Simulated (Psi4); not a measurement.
**Si2H5OF: single-point calculation**

- system: Si2H5OF
- method: M06-2X/def2-SV(P), RKS (Psi4 1.11)

A bond length was changed on purpose from its optimised value.

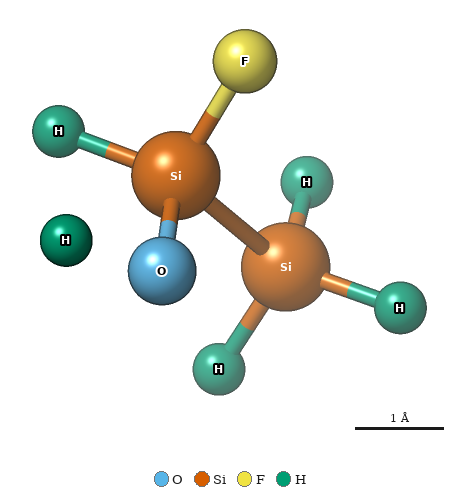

The structure as given in the input (ball-and-stick view, seen at a tilt). Sticks are drawn by distance; a stretched bond gets none, so the picture shows separate pieces.

Key numbers

- outcome: converged
- total energy: −756.563016 hartree
- basis functions: 74
- HOMO: −9.17 eV
- LUMO: −3.05 eV
- dipole moment: 1.86 D
- hardware: 1 thread of AMD EPYC (Zen 3), 24 GiB of memory available, shared host
- wall time: 25 s
- peak memory: 0.96 GiB

Input (job.py)
```python
import psi4

psi4.set_memory(1600000000)
psi4.set_num_threads(1)
psi4.set_output_file('fh5osi2.out', False)

mol = psi4.geometry("""
0 1
O      0.133913    -0.294952     1.308169
Si    -0.305087     0.155248    -0.202231
F     -1.249187     1.449648    -0.140531
Si     1.661413     0.686948    -1.351631
H     -1.050500    -1.005600     2.343000
H     -1.138187    -0.899552    -0.840531
H      1.325113     1.176448    -2.715131
H      2.508113    -0.529352    -1.473831
H      2.414213     1.741448    -0.623731
units angstrom
symmetry c1
""")

psi4.set_options(dict(basis='def2-SV(P)', puream=True, scf_type='pk', dft_radial_points=99, dft_spherical_points=590))

E = psi4.energy("M06-2X", molecule=mol)
print(f'total energy {E:.8f} hartree = {E * 27.211386:.5f} eV')
```

Launch command:
```bash
python job.py
```

Output
```
Psi4 1.11 release

   => Loading Basis Set <=

    Name: DEF2-SV(P)
    Role: ORBITAL
    Keyword: BASIS

         ---------------------------------------------------------
                                   SCF
                              RKS Reference
                        1 Threads,   1525 MiB Core
         ---------------------------------------------------------

  ==> Geometry <==

    Molecular point group: c1
    Full point group: C1

    Geometry (in Angstrom), charge = 0, multiplicity = 1:

       Center              X                  Y                   Z               Mass
    ------------   -----------------  -----------------  -----------------  -----------------
         O           -0.079093588684    -0.783276867361     1.605651285977    15.994914619570
         SI          -0.518093588684    -0.333076867361     0.095251285977    27.976926534650
         F           -1.462193588684     0.961323132639     0.156951285977    18.998403162730
         SI           1.448406411316     0.198623132639    -1.054148714023    27.976926534650
         H           -1.263506588684    -1.493924867361     2.640482285977     1.007825032230
         H           -1.351193588684    -1.387876867361    -0.543048714023     1.007825032230
         H            1.112106411316     0.688123132639    -2.417648714023     1.007825032230
         H            2.295106411316    -1.017676867361    -1.176348714023     1.007825032230
         H            2.201206411316     1.253123132639    -0.326248714023     1.007825032230

  Running in c1 symmetry.

  Rotational constants: A =      0.20793  B =      0.09328  C =      0.07171 [cm^-1]
  Rotational constants: A =   6233.55008  B =   2796.42858  C =   2149.71510 [MHz]
  Nuclear repulsion =  224.606614689280860

  Charge       = 0
  Multiplicity = 1
  Electrons    = 50
  Nalpha       = 25
  Nbeta        = 25

  ==> Algorithm <==

  SCF Algorithm Type is PK.
  DIIS enabled.
  MOM disabled.
  Fractional occupation disabled.
  Guess Type is SAD.
  Energy threshold   = 1.00e-06
  Density threshold  = 1.00e-06
  Integral threshold = 1.00e-12

  ==> Primary Basis <==

  Basis Set: DEF2-SV(P)
    Blend: DEF2-SV(P)
    Number of shells: 38
    Number of basis functions: 74
    Number of Cartesian functions: 78
    Spherical Harmonics?: true
    Max angular momentum: 2

  ==> DFT Potential <==

   => LibXC <=

    Version 7.1.2

   => Composite Functional: M06-2X <=

    Deriv               =              1
    GGA                 =           TRUE
    Meta                =           TRUE

    Exchange Hybrid     =           TRUE
    MP2 Hybrid          =          FALSE

   => Exchange Functionals <=

    1.0000   XC_HYB_MGGA_X_M06_2X

   => Exact (HF) Exchange <=

    0.5400               HF

   => Correlation Functionals <=

    1.0000   XC_MGGA_C_M06_2X

   => LibXC Density Thresholds  <==

    XC_MGGA_C_M06_2X:  1.00E-12
    XC_HYB_MGGA_X_M06_2X:  1.00E-15

   => Molecular Quadrature <=

    Radial Scheme          =       TREUTLER
    Pruning Scheme         =           NONE
    Nuclear Scheme         =       TREUTLER

    Blocking Scheme        =         OCTREE
    BS radius alpha        =              1
    Pruning alpha          =              1
    Radial Points          =             99
    Spherical Points       =            590
    Total Points           =         499772
    Total Blocks           =           3575
    Max Points             =            256
    Max Functions          =             72
    Weights Tolerance      =       1.00E-15

  ==> Integral Setup <==

  Using in-core PK algorithm.
   Calculation information:
      Number of atoms:                   9
      Number of AO shells:              38
      Number of primitives:             80
      Number of atomic orbitals:        78
      Number of basis functions:        74

      Integral cutoff                 1.00e-12
      Number of threads:                 1

  Performing in-core PK
  Using 7703400 doubles for integral storage.
  We computed 244306 shell quartets total.
  Whereas there are 274911 unique shell quartets.

  ==> DiskJK: Disk-Based J/K Matrices <==

    J tasked:                  Yes
    K tasked:                  Yes
    wK tasked:                  No
    Memory [MiB]:              228
    Schwarz Cutoff:          1E-12

  Cached 33.3% of DFT collocation blocks in 0.646 [GiB].

  Minimum eigenvalue in the overlap matrix is 6.4633811600E-03.
  Reciprocal condition number of the overlap matrix is 1.4999124221E-03.
    Using symmetric orthogonalization.

  ==> Pre-Iterations <==

  SCF Guess: Superposition of Atomic Densities via on-the-fly atomic UHF (no occupation information).

   -------------------------
    Irrep   Nso     Nmo
   -------------------------
     A         74      74
   -------------------------
    Total      74      74
   -------------------------

  ==> Iterations <==

                        Total Energy        Delta E     RMS |[F,P]|

   @RKS iter SAD:  -755.71452765281310   -7.55715e+02   0.00000e+00
   @RKS iter   1:  -756.32521646184864   -6.10689e-01   8.99389e-03 DIIS/ADIIS
   @RKS iter   2:  -755.85861911386326    4.66597e-01   1.60951e-02 DIIS/ADIIS
   @RKS iter   3:  -756.55701114978763   -6.98392e-01   1.62028e-03 DIIS/ADIIS
   @RKS iter   4:  -756.56072035189834   -3.70920e-03   1.07019e-03 DIIS/ADIIS
   @RKS iter   5:  -756.56284662042015   -2.12627e-03   2.51767e-04 DIIS/ADIIS
   @RKS iter   6:  -756.56299594098016   -1.49321e-04   8.34275e-05 DIIS
   @RKS iter   7:  -756.56301535589284   -1.94149e-05   1.26279e-05 DIIS
   @RKS iter   8:  -756.56301583608411   -4.80191e-07   2.17999e-06 DIIS
   @RKS iter   9:  -756.56301585606775   -1.99836e-08   5.22215e-07 DIIS
  Energy and wave function converged.

  ==> Post-Iterations <==

   Electrons on quadrature grid:
      Ntotal   =   50.0000004811 ; deviation = 4.811e-07

    Orbital Energies [Eh]
    ---------------------

    Doubly Occupied:

       1A    -67.057671     2A    -67.002290     3A    -25.226359
       4A    -19.663451     5A     -5.593972     6A     -5.552092
       7A     -3.907767     8A     -3.906274     9A     -3.905089
      10A     -3.863583    11A     -3.863417    12A     -3.863344
      13A     -1.290984    14A     -1.051139    15A     -0.642717
      16A     -0.599115    17A     -0.532403    18A     -0.524757
      19A     -0.511778    20A     -0.455473    21A     -0.421289
      22A     -0.412805    23A     -0.410837    24A     -0.395506
      25A     -0.337022

    Virtual:

      26A     -0.112013    27A      0.043658    28A      0.055570
      29A      0.094269    30A      0.122789    31A      0.136027
      32A      0.158014    33A      0.172988    34A      0.245156
      35A      0.307595    36A      0.337981    37A      0.353238
      38A      0.362620    39A      0.427537    40A      0.464164
      41A      0.480302    42A      0.491407    43A      0.502020
      44A      0.525586    45A      0.559084    46A      0.576890
      47A      0.588042    48A      0.615690    49A      0.649400
      50A      0.672714    51A      0.734925    52A      0.874134
      53A      0.936526    54A      0.985614    55A      0.998658
      56A      1.034919    57A      1.111165    58A      1.119492
      59A      1.190037    60A      1.299567    61A      1.356382
      62A      1.407550    63A      1.447331    64A      1.788554
      65A      2.699668    66A      2.701489    67A      2.784178
      68A      2.793608    69A      3.140564    70A      3.169178
      71A      3.217258    72A      3.243558    73A      3.280248
      74A      3.628077

    Final Occupation by Irrep:
              A
    DOCC [    25 ]
    NA   [    25 ]
    NB   [    25 ]

  @RKS Final Energy:  -756.56301585606775

   => Energetics <=

    Nuclear Repulsion Energy =            224.6066146892808604
    One-Electron Energy =               -1496.0490266719780266
    Two-Electron Energy =                 544.6879190809357851
    DFT Exchange-Correlation Energy =     -29.8085229543063974
    Empirical Dispersion Energy =           0.0000000000000000
    VV10 Nonlocal Energy =                  0.0000000000000000
    Total Energy =                       -756.5630158560677501

Computation Completed

Properties will be evaluated at   0.000000,   0.000000,   0.000000 [a0]

Properties computed using the SCF density matrix

 Multipole Moments:

 ------------------------------------------------------------------------------------
     Multipole            Electronic (a.u.)      Nuclear  (a.u.)        Total (a.u.)
 ------------------------------------------------------------------------------------

 L = 1.  Multiply by 2.5417464519 to convert [e a0] to [Debye]
 Dipole X            :         -4.4798689            4.2057888           -0.2740801
 Dipole Y            :          2.1072764           -2.7493462           -0.6420698
 Dipole Z            :          2.0846893           -1.8700819            0.2146074
 Magnitude           :                                                    0.7303629

 ------------------------------------------------------------------------------------

	total time  =         23 seconds =       0.38 minutes
```

Standard output
```
total energy -756.56301586 hartree = -20587.12826 eV
```

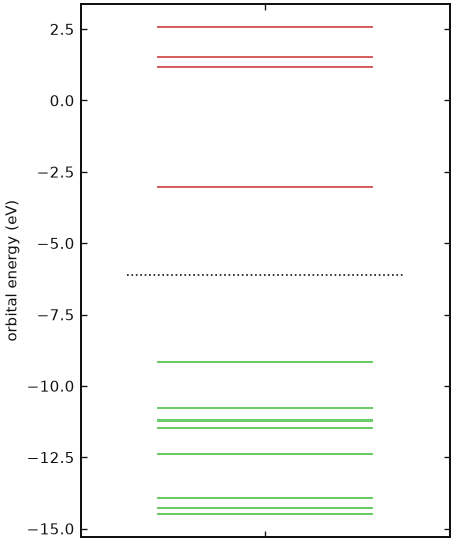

Orbital energies near the frontier; the dotted line parts filled from empty levels, and levels within 0.02 eV of each other stand side by side. Highest filled −9.17 eV, lowest empty −3.05 eV, 6.12 eV apart.
